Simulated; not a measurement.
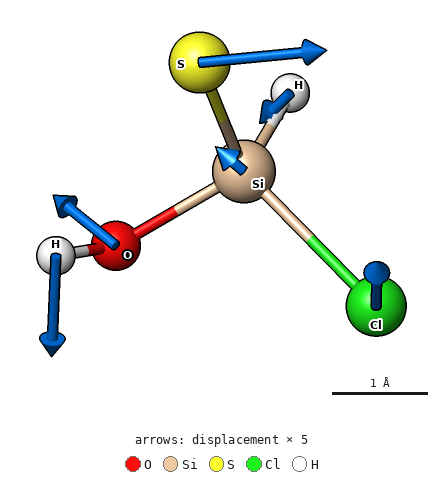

A relaxation of SiH2SOCl (multiplicity 2) (coarse preliminary run). The starting structure is drawn; blue arrows show the displacements, 5 times their true length. The two geometries are superimposed by the best rigid fit.

A ball-and-stick model, seen at a tilt.

The start comes from a force field.

Level of theory: UKS PBE-D4/def2-SVP.

Input file:
```yaml
crystal:
  periodic: [false, false, false]
  atoms:
    - {symbol: O, position_ang: [-1.075600, 0.094600, -0.724900]}
    - {symbol: Si, position_ang: [0.400600, 0.010500, -0.117300]}
    - {symbol: S, position_ang: [0.273900, 0.955000, 1.758700]}
    - {symbol: Cl, position_ang: [0.822400, -1.972200, 0.112300]}
    - {symbol: H, position_ang: [-1.793600, 0.213900, -0.059700]}
    - {symbol: H, position_ang: [1.414300, 0.634100, -1.015200]}
basis:
  gaussian: {orbitals: def2-SVP}
magnetization: {spin_polarized: true, initial_magnetization: 1}
hamiltonian: {xc: pbe, dispersion: d4}
relax: {f_tol: 0.03, max_steps: 200}
```

Command:
```bash
dft run in.yaml --threads 4 --pin off --events-out ev --progress --plain --max-ram 10444MiB
```

Q: What happened in the run?

A: After 7 geometry steps the energy has fallen by 24.2 kJ/mol. Largest force component: 2.7 eV/Å at the start, 0.0073 eV/Å at the end. The atom that moves furthest after the best rigid fit is S3 (0.29 Å). By element the largest moves are S 0.29 Å, H 0.26 Å, O 0.20 Å, Cl 0.20 Å, Si 0.08 Å. Some distances before and after: O1–Si2 1.599 → 1.666 Å, Si2–Cl4 2.040 → 2.097 Å, Si2–S3 2.104 → 2.120 Å, O1–H5 0.986 → 0.975 Å. Among the angles between lasting bonds that change: S3–Si2–Cl4 110.4° → 98.2°, O1–Si2–S3 105.0° → 114.8°, O1–Si2–H6 112.1° → 104.4°. Among other motions, groups turn about O1–Si2 by about 25°. Cost: 15 s on 4 threads of Arm Neoverse V1 (shared host).
